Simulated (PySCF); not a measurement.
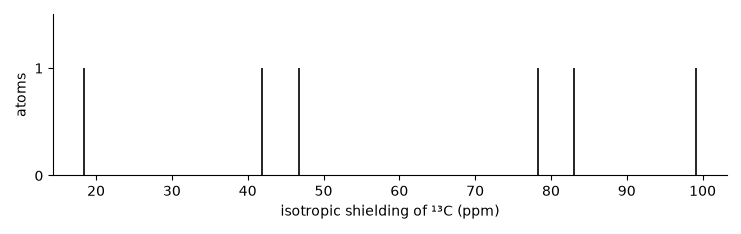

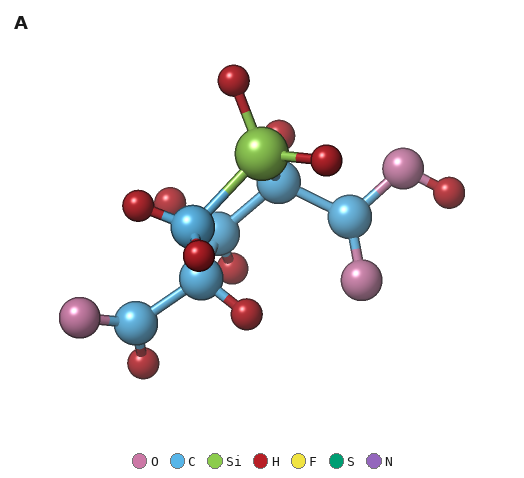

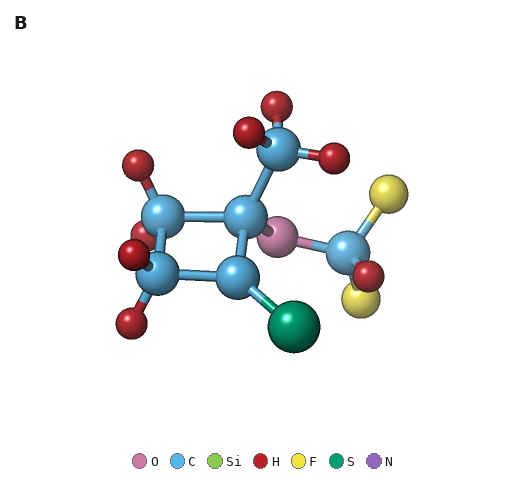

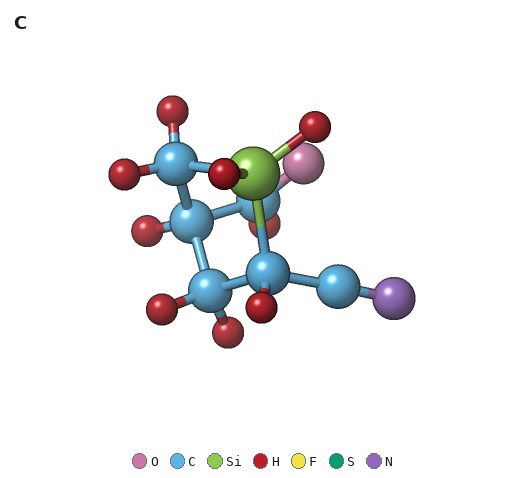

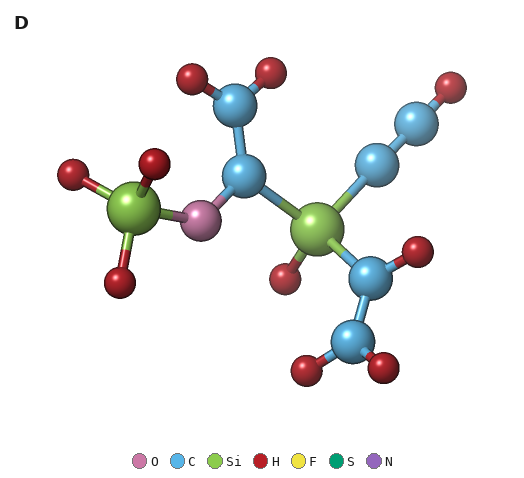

The sticks are computed shieldings of one of the molecules, for one fixed geometry (GFN2-xTB) with near-equal lines merged to their mean. Low shielding means a high chemical shift. Method: GIAO PBE0/pcSseg-1 NMR shielding, non-relativistic, gas phase (PySCF 2.14.0).

Which molecule gives this pattern?

Answer. D, `C#C[Si@@H](C=C)C(=C)O[SiH3]`. Its 6 C atoms give lines at 18.4, 41.9, 46.8, 78.3, 83.0, 99.1 ppm.

The geometry is semi-empirical. Around Si such bond lengths and angles can be off by a tenth of an ångström or more and by several degrees, and values that hang on the shape move with them.

Time and hardware: 4 timed runs behind this (PBE0/pcSseg-1 NMR shielding; inputs of 18 to 20 atoms) needed 46 to 78 s of wall time each, on one thread of Arm Neoverse N1 or Arm Neoverse V1. The hosts were shared, so the times are rough.
